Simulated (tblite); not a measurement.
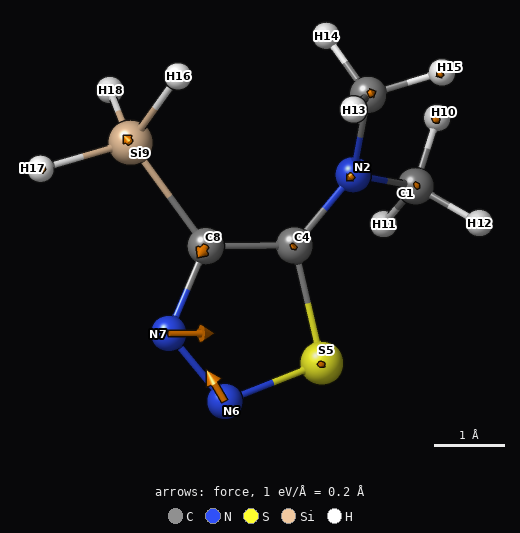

Starting geometry of C4H9N3SSi with the computed forces as orange arrows. Style: ball-and-stick. Shown at a tilt.

These are results of GFN2-xTB geometry optimisation, gas phase (tblite), not measurements. 

Is this structure relaxed? If not, where do the atoms go?

Answer. It isn't relaxed: the largest force vector, on an N atom, is 3.75 eV/Å. The final displacements have little in common with the starting forces (cosine between the two patterns 0.10). An H atom moves most after the best rigid fit: 1.06 Å. Largest moves by element: H 1.06 Å, C 0.36 Å, Si 0.32 Å, S 0.25 Å, N 0.22 Å. Some distances before and after: N–N 1.322 → 1.250 Å, C–N 1.393 → 1.342 Å, H–Si 1.483 → 1.455 Å, H–Si 1.493 → 1.471 Å. Bond angles that change, for instance: C–C–Si 126.8° → 133.4°, N–N–C 112.0° → 117.6°, C–Si–H 112.4° → 107.7°. Among other motions, torsion angles change about C–N by about 35°. The energy falls by 0.458 eV in 158 geometry steps. The run took 2.2 s on 1 thread of Arm Neoverse N1, with other jobs on the host.
